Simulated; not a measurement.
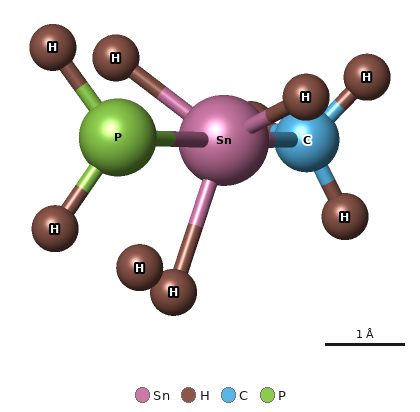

Fig. 1: The structure as given in the input (ball-and-stick view, seen at a tilt). Sticks mark near contacts. Bond lengths as drawn: C–H 1.11 Å, C–Sn 2.15 Å, H–P 1.42 Å, H–Sn 1.74 to 2.09 Å and P–Sn 2.76 Å.

## Geometry relaxation of CH$_{9}$PSn (part 1 of 2)

System: CH$_{9}$PSn.
Method: RKS PBE-D4/def2-SVP.

The input holds or restrains some coordinates. It belongs to a series of runs on one base structure; here: pulled along the bonds that form and break, towards end B.

**Output**
```
The last accepted step is kept in [file] (removed where the run ends without a failure and the disk answers)
Engine: dft, aarch64-unknown-linux-gnu
Functional definition: PBE
  parameter kappa = 0.804
  parameter beta = 0.06672455060314922
  exchange = pbe_x(kappa = kappa, mu = beta*pi^2/3)
  correlation = pbe_c(beta = beta)
1178 factors; their error is unknown
mean field evaluation 1: about -16279.3489 eV, gradient 5.6e1 eV
mean field evaluation 2: about -16251.3935 eV, gradient 9.4e1 eV
mean field evaluation 4: about -16285.5562 eV, gradient 2.3e1 eV
mean field evaluation 8: about -16286.8780 eV, gradient 1.4e1 eV
mean field evaluation 16: about -16288.0765 eV, gradient 1.2e-1 eV
mean field -16288.07650526 eV, -598.5757711137 hartree, gradient 6.0e-5 eV, S^2 0.000000; 1 other end points of the search recorded, 0 dependent functions left out
the calculation of the forces begins
reference -16288.07654637 eV, -598.5757726243 hartree; 26, 26 occupied and 77, 77 virtual orbitals, 1178 factors
relax step   1: F+E_penalty+E_count = -16288.33782145 eV  Δ(F+E_penalty+E_count) = +0.000e0 eV  max|allowed force component| = 2.217e0 eV/Å  E_restraint = 19.71410404 eV  max|allowed force component, restraints' pulls added| = 2.649e1 eV/Å  Δτ_max = 0.0000 Å  (56 SCF iters, accepted)
  distance Sn 0 - P 8 = 2.7600 Å
  distance H 11 - H 1 = 1.0286 Å
  distance Sn 0 - H 1 = 2.0900 Å
  distance H 11 - P 8 = 2.0151 Å
these checks for a lower state are left out or cut short: starts, cluster_reference, orbital_swaps, neighbouring_geometries, increment
1178 factors; their error is unknown
mean field evaluation 32: about -16288.8226 eV, gradient 7.0e0 eV
mean field -16289.15090456 eV, -598.6152545596 hartree, gradient 2.2e-5 eV, S^2 0.000000; 0 other end points of the search recorded, 0 dependent functions left out
[... from here on the field's lines of each further geometry are left out, up to the last ...]
relax step   2: F+E_penalty+E_count = -16289.39285818 eV  Δ(F+E_penalty+E_count) = -1.055e0 eV  max|allowed force component| = 1.903e0 eV/Å  E_restraint = 7.28869486 eV  max|allowed force component, restraints' pulls added| = 1.534e1 eV/Å  Δτ_max = 0.1949 Å  (36 SCF iters, accepted)
relax step   3: F+E_penalty+E_count = -16289.69499821 eV  Δ(F+E_penalty+E_count) = -3.021e-1 eV  max|allowed force component| = 3.916e0 eV/Å  E_restraint = 1.30744628 eV  max|allowed force component, restraints' pulls added| = 7.143e0 eV/Å  Δτ_max = 0.1944 Å  (30 SCF iters, accepted)
relax step   4: F+E_penalty+E_count = -16290.39453924 eV  Δ(F+E_penalty+E_count) = -6.995e-1 eV  max|allowed force component| = 4.671e0 eV/Å  E_restraint = 0.14066942 eV  max|allowed force component, restraints' pulls added| = 4.498e0 eV/Å  Δτ_max = 0.1946 Å  (28 SCF iters, accepted)
relax step   5: F+E_penalty+E_count = -16291.12793057 eV  Δ(F+E_penalty+E_count) = -7.334e-1 eV  max|allowed force component| = 2.752e0 eV/Å  E_restraint = 0.06388576 eV  max|allowed force component, restraints' pulls added| = 1.466e0 eV/Å  Δτ_max = 0.1948 Å  (29 SCF iters, accepted)
relax step   6: F+E_penalty+E_count = -16291.52097790 eV  Δ(F+E_penalty+E_count) = -3.930e-1 eV  max|allowed force component| = 2.112e0 eV/Å  E_restraint = 0.08232530 eV  max|allowed force component, restraints' pulls added| = 5.619e-1 eV/Å  Δτ_max = 0.1998 Å  (28 SCF iters, accepted)
relax step   7: F+E_penalty+E_count = -16291.85463089 eV  Δ(F+E_penalty+E_count) = -3.337e-1 eV  max|allowed force component| = 8.912e-1 eV/Å  E_restraint = 0.20234957 eV  max|allowed force component, restraints' pulls added| = 2.648e0 eV/Å  Δτ_max = 0.1950 Å  (28 SCF iters, accepted)
relax step   8: F+E_penalty+E_count = -16291.99585558 eV  Δ(F+E_penalty+E_count) = -1.412e-1 eV  max|allowed force component| = 1.626e0 eV/Å  E_restraint = 0.08647737 eV  max|allowed force component, restraints' pulls added| = 5.416e-1 eV/Å  Δτ_max = 0.1949 Å  (25 SCF iters, accepted)
relax step   9: F+E_penalty+E_count = -16292.17083575 eV  Δ(F+E_penalty+E_count) = -1.750e-1 eV  max|allowed force component| = 1.618e0 eV/Å  E_restraint = 0.08152769 eV  max|allowed force component, restraints' pulls added| = 3.241e-1 eV/Å  Δτ_max = 0.2000 Å  (27 SCF iters, accepted)
relax step  10: F+E_penalty+E_count = -16292.30691407 eV  Δ(F+E_penalty+E_count) = -1.361e-1 eV  max|allowed force component| = 1.187e0 eV/Å  E_restraint = 0.10121149 eV  max|allowed force component, restraints' pulls added| = 8.160e-1 eV/Å  Δτ_max = 0.1941 Å  (27 SCF iters, accepted)
relax step  11: F+E_penalty+E_count = -16292.39149943 eV  Δ(F+E_penalty+E_count) = -8.459e-2 eV  max|allowed force component| = 1.275e0 eV/Å  E_restraint = 0.08487172 eV  max|allowed force component, restraints' pulls added| = 4.984e-1 eV/Å  Δτ_max = 0.2000 Å  (26 SCF iters, accepted)
relax step  12: F+E_penalty+E_count = -16292.45390607 eV  Δ(F+E_penalty+E_count) = -6.241e-2 eV  max|allowed force component| = 1.228e0 eV/Å  E_restraint = 0.07817629 eV  max|allowed force component, restraints' pulls added| = 3.306e-1 eV/Å  Δτ_max = 0.1999 Å  (25 SCF iters, accepted)
relax step  13: F+E_penalty+E_count = -16292.48053959 eV  Δ(F+E_penalty+E_count) = -2.663e-2 eV  max|allowed force component| = 1.482e0 eV/Å  E_restraint = 0.06969714 eV  max|allowed force component, restraints' pulls added| = 1.333e-1 eV/Å  Δτ_max = 0.2000 Å  (26 SCF iters, accepted)
relax step  14: F+E_penalty+E_count = -16292.52813527 eV  Δ(F+E_penalty+E_count) = -4.760e-2 eV  max|allowed force component| = 7.515e-1 eV/Å  E_restraint = 0.18788719 eV  max|allowed force component, restraints' pulls added| = 2.524e0 eV/Å  Δτ_max = 0.1911 Å  (27 SCF iters, rejected (line search))
relax step  15: F+E_penalty+E_count = -16292.49921508 eV  Δ(F+E_penalty+E_count) = -1.868e-2 eV  max|allowed force component| = 1.240e0 eV/Å  E_restraint = 0.08361752 eV  max|allowed force component, restraints' pulls added| = 5.760e-1 eV/Å  Δτ_max = 0.0926 Å  (26 SCF iters, accepted)
the calculation of the forces begins
reference -16292.23802744 eV, -598.7287042329 hartree; 26, 26 occupied and 77, 77 virtual orbitals, 1178 factors
relax step  16: F+E_penalty+E_count = -16292.48823820 eV  Δ(F+E_penalty+E_count) = +1.098e-2 eV  max|allowed force component| = 1.554e0 eV/Å  E_restraint = 0.06512296 eV  max|allowed force component, restraints' pulls added| = 2.873e-2 eV/Å  Δτ_max = 0.0891 Å  (27 SCF iters, accepted)
```

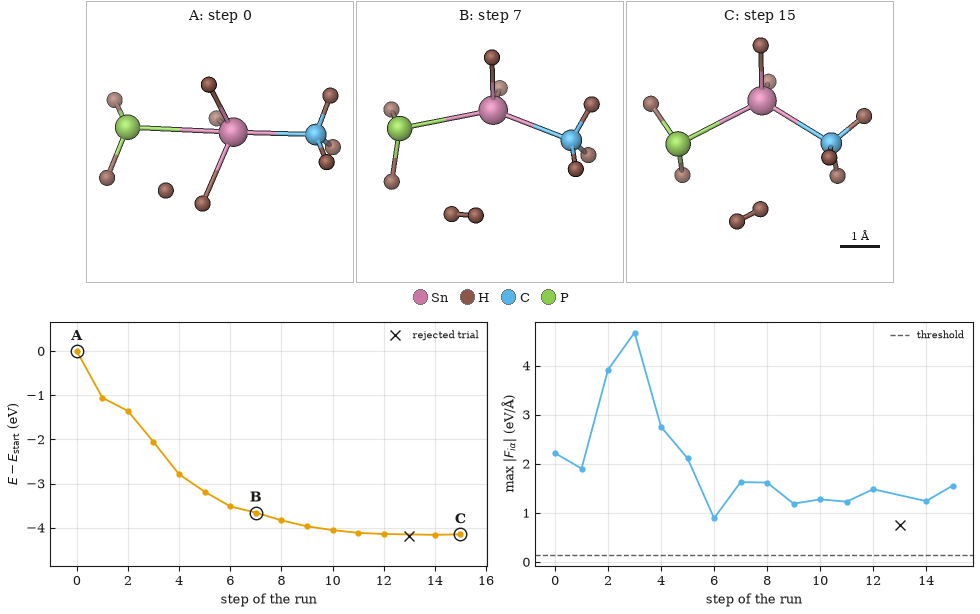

Fig. 2: Frames of the restrained relaxation (ball-and-stick view, seen at a tilt) above the curves, on which the letters mark them (the first geometry is step 0 here and step 1 in the log).

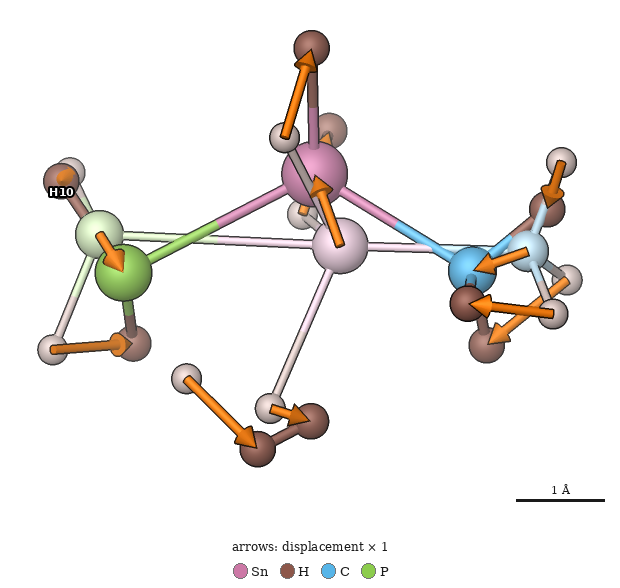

Fig. 3: Start (faint) and end (solid) with the displacements as orange arrows, at true length (ball-and-stick view, seen at a tilt). The two geometries are laid on each other by the best rigid fit. Over 15 geometry steps the energy falls by 4.150 eV. The largest force component goes from 2.2 to 1.6 eV/Å. The line search rejected the trial step at point 13 (counted from 0) and went back. The atom that moves furthest after the best rigid fit is H11 (1.23 Å). By element the largest moves are H 1.23 Å, Sn 0.92 Å, C 0.67 Å, P 0.60 Å. Distances before and after: Sn1–H2 2.090 → 2.949 Å, H2–H12 1.029 → 0.721 Å, Sn1–P9 2.760 → 2.482 Å, Sn1–C3 2.150 → 2.176 Å. New bonds form: H2–H12 (1.03 → 0.72 Å). Among the angles that change: C3–Sn1–P9 178.9° → 117.3°, H8–Sn1–P9 70.0° → 111.0°, H7–Sn1–P9 70.0° → 105.7°. (Atoms are counted from 1 in the order of the input.)

```
  distance Sn 0 - P 8 = 2.4819 Å
  distance H 11 - H 1 = 0.7213 Å
  distance Sn 0 - H 1 = 2.9490 Å
  distance H 11 - P 8 = 2.6253 Å
1178 factors; their error is unknown
mean field -16292.23798642 eV, -598.7287027255 hartree, gradient 1.2e-5 eV, S^2 0.000000; 1 other end points of the search recorded, 0 dependent functions left out
the calculation of the forces begins
reference -16292.23802744 eV, -598.7287042329 hartree; 26, 26 occupied and 77, 77 virtual orbitals, 1178 factors
Total energy: -16292.48827921 eV, -598.7379008159 hartree
Atom 0 at    -0.596303    -0.023255    -0.700128 Å, force     0.315573    -0.028848    -0.759251 eV/Å
Atom 1 at     0.453922    -0.077973     2.055013 Å, force     1.189373    -0.404393    -1.221581 eV/Å
Atom 2 at     1.530298     0.035303    -0.241445 Å, force    -0.002955    -0.009392     0.013485 eV/Å
Atom 3 at     1.851074    -0.895254     0.265037 Å, force    -0.004580     0.017561     0.004789 eV/Å
Atom 4 at     2.070359     0.122595    -1.204497 Å, force    -0.000800    -0.001248     0.000501 eV/Å
Atom 5 at     1.778938     0.907541     0.391692 Å, force     0.000134     0.001879    -0.006352 eV/Å
Atom 6 at    -0.947320     1.353589    -1.698807 Å, force    -0.002449    -0.001591     0.000887 eV/Å
Atom 7 at    -0.881000    -1.453345    -1.646948 Å, force    -0.000763    -0.000625     0.002380 eV/Å
Atom 8 at    -2.176850     0.111201     1.208683 Å, force    -0.531692     0.034753     0.410711 eV/Å
Atom 9 at    -3.301143    -0.190121     0.352153 Å, force    -0.003672     0.003878     0.000865 eV/Å
Atom 10 at    -2.000264    -1.275000     1.562522 Å, force     0.000408     0.003191    -0.000118 eV/Å
Atom 11 at     0.034890     0.072619     2.622425 Å, force    -0.958575     0.384836     1.553682 eV/Å
Dipole moment:     0.177578    -0.114292     0.000744 e Å
```

**Trajectory as extended XYZ (Å, eV, eV/Å), 16 frames, from step=1 to step=16**
```
12
Properties=species:S:1:pos:R:3:forces:R:3 step=1 energy=-16288.33782
Sn    0.0000    0.0000    0.0000   -1.0342   0.1905  -0.6106
H     0.0000    0.0000    2.0900   -0.4033   0.1283  -0.0003
C     2.0274    0.0000   -0.7160    1.1235  -0.0452   0.3055
H     2.3751   -1.0463   -0.8441   -0.0251   0.0818   0.0749
H     2.0760    0.5276   -1.6913   -0.1877   0.0745   0.0608
H     2.6794    0.5187    0.0175    0.1264  -0.0385  -0.1697
H    -0.8195    1.4198   -0.5794    0.6654   0.2285  -0.0870
H    -0.8195   -1.4198   -0.5794    0.5622  -0.3415   0.1336
P    -2.6192    0.0000    0.8703   -1.2686   2.2168   0.7263
H    -3.3856   -0.8853    0.0670    0.1686  -1.1128   0.2689
H    -2.6690   -0.4268    2.2237   -0.8393  -0.4383   0.5937
H    -1.0285    0.0000    2.1074    1.1120  -0.9440  -1.2961
12
Properties=species:S:1:pos:R:3:forces:R:3 step=2 energy=-16289.39286
Sn   -0.0924    0.0021   -0.1562   -0.7613  -0.3151  -0.6773
H    -0.0478    0.0016    2.2789   -0.7736   0.1100   0.8317
C     2.0333   -0.0001   -0.7145    0.3049  -0.1778   0.7275
H     2.3754   -1.0462   -0.8431   -0.0483   0.0578   0.0538
H     2.0747    0.5282   -1.6903   -0.2400   0.0166   0.1253
H     2.6816    0.5191    0.0170    0.0579   0.0030  -0.0585
H    -0.8157    1.4292   -0.5846    0.1077   1.1045  -0.9319
H    -0.8168   -1.4304   -0.5816    0.2554  -1.0830  -1.3152
P    -2.6442    0.0249    0.7952   -0.0718   1.9027   1.3918
H    -3.3888   -0.9047    0.0633   -0.2554  -1.2134   0.0091
H    -2.6785   -0.4240    2.2074   -0.3164  -0.4548  -0.7695
H    -0.8642   -0.0118    2.1743    1.7408   0.0494   0.6135
12
Properties=species:S:1:pos:R:3:forces:R:3 step=3 energy=-16289.69500
Sn   -0.2088   -0.0077   -0.2902    1.0861  -0.0872   0.2296
H    -0.0583    0.0016    2.4425    3.9164   0.0808   1.1911
C     2.0243   -0.0040   -0.6975   -0.4066  -0.0611   0.2095
H     2.3735   -1.0450   -0.8401   -0.0901  -0.0037   0.0936
H     2.0669    0.5251   -1.6804   -0.1460  -0.0783   0.2562
H     2.6811    0.5195    0.0192   -0.0883   0.0484   0.1364
H    -0.8218    1.4642   -0.6191   -0.0539   1.4684  -1.2126
H    -0.8167   -1.4667   -0.6359   -0.1236  -1.6407  -1.6049
P    -2.6253    0.0561    0.7179   -0.5207   1.2896   2.6172
H    -3.3929   -0.9234    0.0653    0.0015  -1.0892  -0.0893
H    -2.6755   -0.4344    2.1699   -0.2176   0.0562  -1.4668
H    -0.7300    0.0025    2.3142   -3.3573   0.0169  -0.3598
12
Properties=species:S:1:pos:R:3:forces:R:3 step=4 energy=-16290.39454
Sn   -0.2937   -0.0180   -0.3489    1.0472  -0.1496   0.2128
H     0.0136    0.0209    2.5411    4.6711   0.3699   1.1701
C     1.9693   -0.0097   -0.6601   -0.4957  -0.0154   0.0243
H     2.3337   -1.0457   -0.8032   -0.1256  -0.0166   0.1172
H     2.0378    0.5234   -1.6409   -0.1288  -0.0968   0.2757
H     2.6104    0.5164    0.0697   -0.1599   0.0435   0.1660
H    -0.8133    1.5189   -0.7634    0.1309   0.7224  -1.0808
H    -0.8175   -1.5284   -0.8205    0.0591  -0.7836  -1.3055
P    -2.5960    0.1070    0.7267   -0.9533   0.7720   2.4117
H    -3.3010   -0.9481    0.0903    0.1664  -0.6982  -0.0368
H    -2.6839   -0.4239    2.1561    0.0395   0.1674  -1.3605
H    -0.6430   -0.0249    2.4188   -4.2509  -0.3149  -0.5941
```

Run time: a run of the PBE-D4/def2-SVP relaxation behind this (12 atoms in its input) took 27 s (wall time) on 2 threads of Arm Neoverse V2, with a peak memory of 0.14 GiB. Launch command: `dft run input.yaml --threads 2 --pin off --max-ram 3072MiB --backend cpu --events-out ev --progress --plain --runs-dir out`. The host was shared, so the time is rough. The program was a development build.
